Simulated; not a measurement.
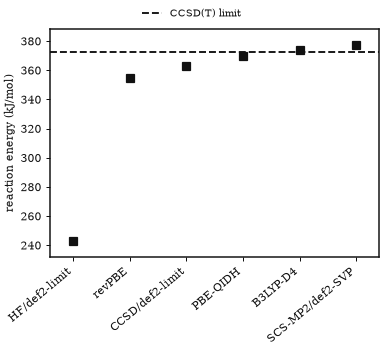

Electronic reaction energy of CH₃AlF₂O (C[O][Al]([F])[F]) → CH₂ ([CH2]) [triplet] + AlHOF₂ ([OH][Al]([F])[F]) (SMILES in brackets) at several levels (functionals in def2-TZVPP unless a basis is named), isolated molecules at PBE0-D4 triple-zeta geometries, minima by their frequencies, no zero-point or thermal terms. The line is frozen-core CCSD(T) at the basis limit (MP2 extrapolated from triple and quadruple zeta, plus CCSD(T) less MP2 in a smaller set). PBE-QIDH holds a correlation term that converges slowly with the basis, so part of the distance to the limit is basis error. No dispersion term is added to revPBE and PBE-QIDH. The distance of SCS-MP2/def2-SVP to the limit includes basis error. The limit lies 8.9 kJ/mol from CCSD(T)/def2-TZVPP, so the line itself is uncertain by a part of that.

Question: What do zero-point energy and temperature add?

Answer: Zero-point change −29.5 kJ/mol; at 298.15 K and 1 bar the CCSD(T) limit plus thermal terms gives an enthalpy of reaction of 348.3 and a free energy of 304.1 kJ/mol (harmonic PBE0-D4 modes, ideal gas).

Question: Which level comes closest to the line (CCSD(T) limit), and which misses most?

Answer: Closest B3LYP-D4 (374.2 kJ/mol), against 372.5 kJ/mol; farthest HF/def2-limit (242.5 kJ/mol).

Caveats: one conformer of each flexible molecule; other spin states of the triplet species weren't compared here.
